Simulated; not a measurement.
ZrH$_{2}$SF$_{4}$: several calculations on one system

**1. Relaxation**

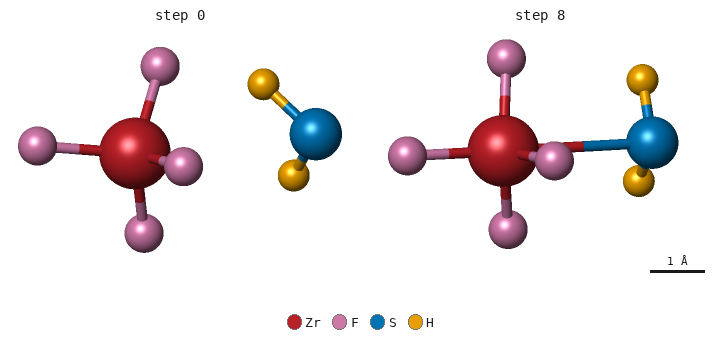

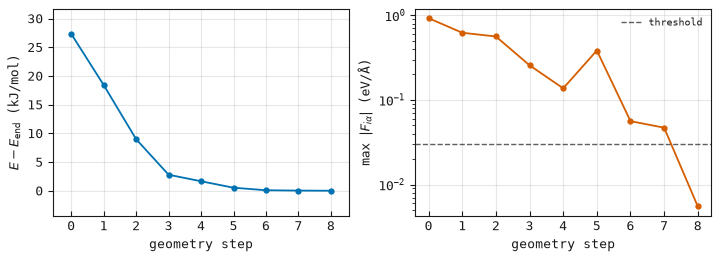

First and last geometry of a relaxation of ZrH₂SF₄, with the history of the run. The picture is a ball-and-stick view, seen at a tilt.

The run was meant to prepare an end point of a later path (reaction) calculation, from a guessed geometry; whether the relaxed structure still is that end point isn't judged here.

All numbers below come from an electronic-structure code, RKS PBE0-D4/def2-SVP.

Input
```yaml
crystal:
  periodic: [false, false, false]
  atoms:
    - { symbol: Zr, position_ang: [0.201375, 0.100843, -0.157546] }
    - { symbol: F, position_ang: [-0.038368, -0.028002, 1.77428] }
    - { symbol: F, position_ang: [2.05111, -0.105987, -0.487112] }
    - { symbol: F, position_ang: [-0.281794, 1.778033, -0.88927] }
    - { symbol: F, position_ang: [-0.670567, -1.331114, -1.03975] }
    - { symbol: S, position_ang: [-3.246193, 0.084728, 1.292743] }
    - { symbol: H, position_ang: [-3.346675, -1.216778, 0.929829] }
    - { symbol: H, position_ang: [-2.138289, -0.154522, 2.081126] }
basis:
  gaussian: { orbitals: def2-SVP }
hamiltonian:
  xc: pbe0
  dispersion: d4
relax:
  f_tol: 0.03
  max_steps: 50
```

Run as
```bash
dft run input.yaml --threads 2 --pin off --max-ram 3072MiB --backend cpu --events-out ev --progress --plain --runs-dir out
```

Q: Read the history and describe the run.

A: It converged. The energy falls by 27.3 kJ/mol in 8 geometry steps. Largest force component: 0.93 eV/Å at the start, 0.0055 eV/Å at the end. The largest move after the best rigid fit is that of S6, 0.56 Å. By element the largest moves are S 0.56 Å, H 0.38 Å, F 0.30 Å, Zr 0.21 Å. Near-neighbour distances that change, for instance: Zr1–S6 3.740 → 3.003 Å, Zr1–F2 1.951 → 1.912 Å, S6–H8 1.381 → 1.351 Å, Zr1–F5 1.894 → 1.912 Å. New bonds form, among them: Zr1–S6 (3.74 → 3.00 Å). Bond angles that change, for instance: F2–Zr1–F5 110.8° → 115.9°, F2–Zr1–F3 106.6° → 101.6°, F4–Zr1–F5 111.9° → 116.2°.

**2. Relaxation**

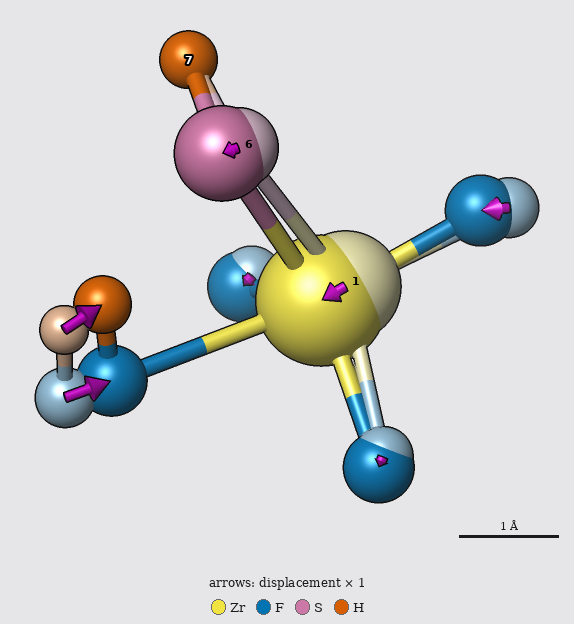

A relaxation of ZrH2SF4. The starting structure is drawn faded, the final one solid; purple arrows show the displacements, at their true length. The two geometries are superimposed by the best rigid fit.

The picture is a ball-and-stick view, seen at a tilt.

The run was meant to prepare an end point of a later path (reaction) calculation, from a guessed geometry; whether the relaxed structure still is that end point isn't judged here.

Computed with an electronic-structure code, RKS PBE0-D4/def2-SVP. Set-up: no spin polarisation; force threshold 0.03 eV/Å; at most 50 steps.

Question: Describe the change and its energy.

Answer: The largest move after the best rigid fit is that of an F atom, 0.52 Å. Largest moves by element: F 0.52 Å, H 0.49 Å, Zr 0.29 Å, S 0.18 Å. Near-neighbour distances that change, for instance: F–Zr 3.168 → 2.367 Å, H–Zr 3.218 → 2.529 Å, H–S 2.594 → 2.052 Å, F–H 0.927 → 0.973 Å. New bonds form, among them: F–Zr (3.17 → 2.37 Å). Among the angles between lasting bonds that change: F–Zr–S 106.6° → 99.7°, F–Zr–S 111.0° → 115.7°, F–Zr–F 104.6° → 100.3°. After 8 accepted moves (9 points after the start) the energy has fallen by 33.3 kJ/mol. Largest force component: 0.65 eV/Å at the start, 0.02 eV/Å at the end. The line search rejected the trial step at point 5 of the run, counted from 0. Cost: 29 s on 2 threads of Intel(R) Xeon(R) 6975P-C (Granite Rapids), with other jobs on the host, peak memory 0.3 GiB.

Limits of the set-up: the start holds two separate molecules, 2.6 Å apart at their closest, whose relative position is a soft coordinate.

**3. Path**

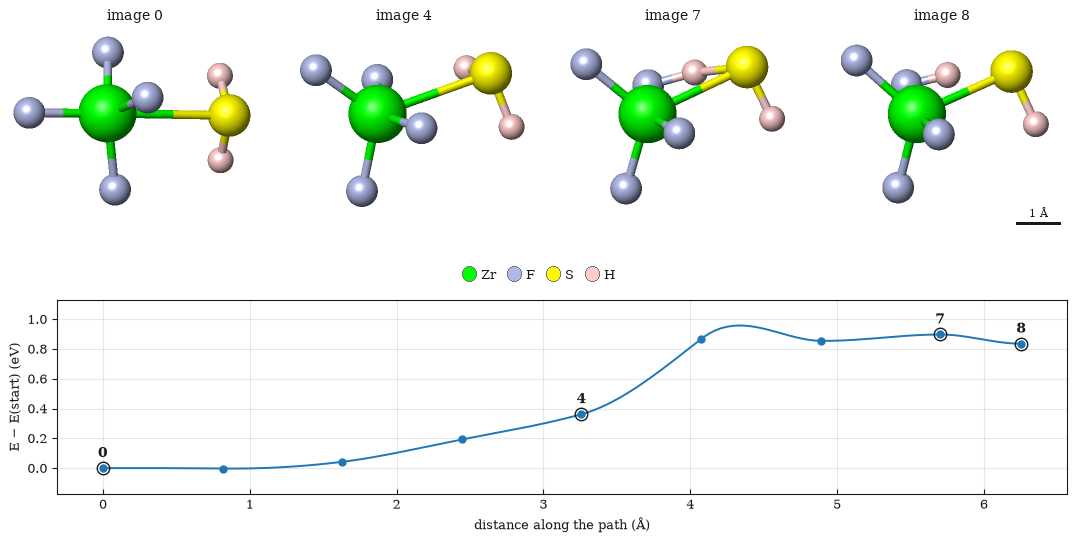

A nudged-elastic-band calculation for ZrH₂SF₄. Images are numbered from 0 (start) to 8 (end). Style: ball-and-stick. Shown at a tilt.

Level of theory: RKS PBE0-D4/def2-SVP. Settings: 7 movable images; climbing image; force threshold 0.05 eV/Å; iteration limit 53; starting path through a guess of the saddle point.

> What happens along the path, and what is the barrier?

Forward barrier 0.90 eV, backward barrier 0.06 eV, with image 7 at the top; the reaction energy is +0.83 eV. The path has more than one stage, and so few images may leave a stage unresolved. Breaking: H–S (1.35 → 2.05 Å). Forming: F–H (2.74 → 0.97 Å). The band converged in 26 iterations. The largest component of the band force went from 4.1 to 0.048 eV/Å. The climbing image converged on the top of the path. Its vibrational analysis gives one imaginary mode (377i cm⁻¹), as a transition state must have.

The run took 7.1 min on 2 threads of Intel(R) Xeon(R) 6975P-C (Granite Rapids), with other jobs on the host, peak memory 0.31 GiB.
